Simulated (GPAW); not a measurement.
# Charge redistribution in Ti

Ti (space group P6₃/mmc, No. 194); a = 2.937 Å and c = 4.645 Å. The map shows the electron density less that of free, spherical, neutral atoms set at the same places, in a plane through a Ti atom and its nearest neighbour. It comes from a PBE density from GPAW (a 450 eV cutoff and 9 × 9 × 5 k-points). The cell and the atoms were relaxed with PBE first. Green marks more electrons than in the free atoms, pink fewer; grey discs hide the 0.65 Å about each nucleus in or near the plane.

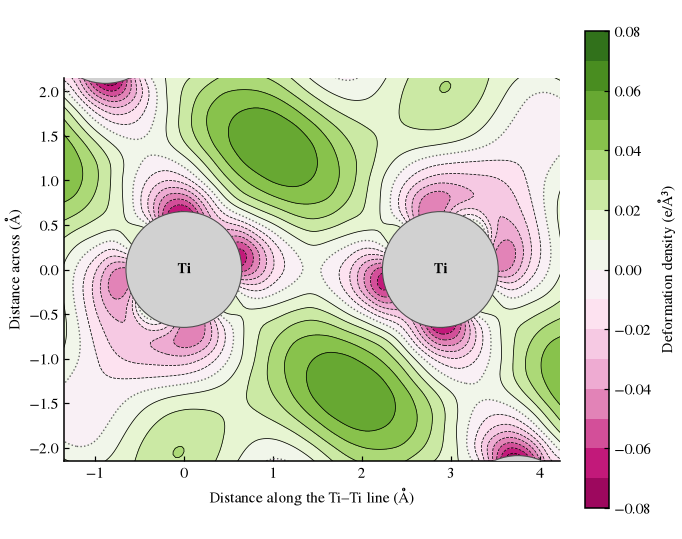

The two atoms are 2.88 Å apart, and the deformation density between them is highest about halfway, at 0.003 e/Å³. There is no strong ridge between the nuclei, as is usual for metals, whose bonding electrons are spread over the whole crystal. In the whole cell, more than half an ångström from the nuclei, the deformation density runs from −0.119 to 0.106 e/Å³.

Values given without a source come from calculations.

Measured cost: 5.6 s on 8 MPI ranks of Arm Neoverse V1, shared host (GPAW, SCF and density, PBE, Ti, 2 atoms, k-mesh 9×9×5, cutoff 450 eV).
